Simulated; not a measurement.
Cd4TeSe3 (ordered model alloy, started on the CdTe lattice) (Amm2), computed twice by G0W0.

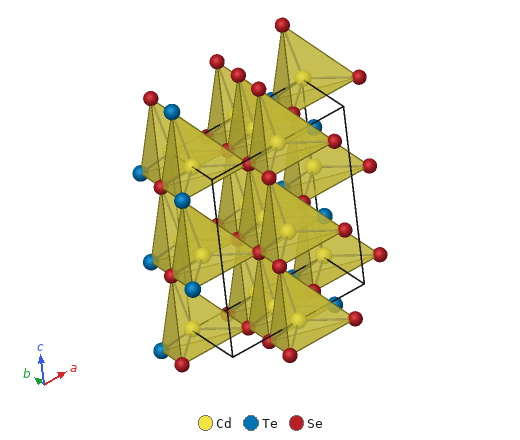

The structure (cadmium yellow, tellurium blue, selenium red). Some periodic images of atoms are drawn too.

```xyz
16
Lattice="-0.0006 6.1044 -6.1118 6.1118 6.1044 0.0006 6.1112 0.0000 -6.1112" Properties=species:S:1:pos:R:3 pbc="T T T"
Cd   -0.0595   -0.0541   -0.0595
Cd    3.0559    3.1786    0.0003
Cd    3.1151    6.0503   -2.9961
Cd   -0.0003    3.0360   -3.0559
Cd    6.1115    3.1786   -3.0553
Cd    2.9961   -0.0541   -3.1151
Cd    3.0553    3.0360   -6.1115
Cd    6.1708    6.0503   -6.0517
Te    7.6388    7.6212  -10.6950
Se   10.7105   10.6834  -10.6788
Se   10.6950    7.6362   -7.6388
Se    7.6232    4.5790   -7.6549
Se    7.6549   10.6834   -7.6232
Te    4.5831    7.6212   -7.6393
Se    4.5676    4.5790   -4.5993
Se    7.6393    7.6362   -4.5831
```

The structure was relaxed with LDA. The runs that relaxed it are not among those shown. Spin-orbit coupling is left out unless a run names it.

The first (start LDA, 2×2×2 mesh, 958 empty bands, screening to 95 eV, PAW set soft_1 files; 4 threads of Arm Neoverse V1, shared host) gave, on its mesh: starting gap 0.12 eV, G0W0 gap 0.81 eV, RPA ε∞ (mean) 1067.47, 20 min.

The second gave: starting gap 0.12 eV, G0W0 gap 0.71 eV, RPA ε∞ (mean) 1092.52, 2.5 min.

**Question.** What was changed in the input? Choose among start, files, mesh, bands and cutoff, frequency model or another key.

Changed: empty bands from 958 to 242 and screening cutoff (eV) from 95.0 to 38. The starting gap stayed, which rules out the functional and points to the GW step. Other changes could give like numbers; this is the one that was made.

Limits: not at the basis limit; screening runs away on this mesh; no spin-orbit coupling; coarse k mesh.

[Paths, hosts, dates, memory and timing lines, banners, echoed tables and standing remarks are left out of the program output.]

[Logs are printed without paths, hosts, clocks, repeated set-up lines and the standing remarks that a program may print on its own settings, such as how far it seeks lower states.]

[Runs of the session that timed out or met a known fault of the program may be left out.]

[Cells called generated may have been cut or substituted from an entry of the Crystallography Open Database or the Materials Project.]

[Hosts, paths, dates, database ids (printed as entryN), source tags and the programs' standing remarks are cut or masked in the printed files.]
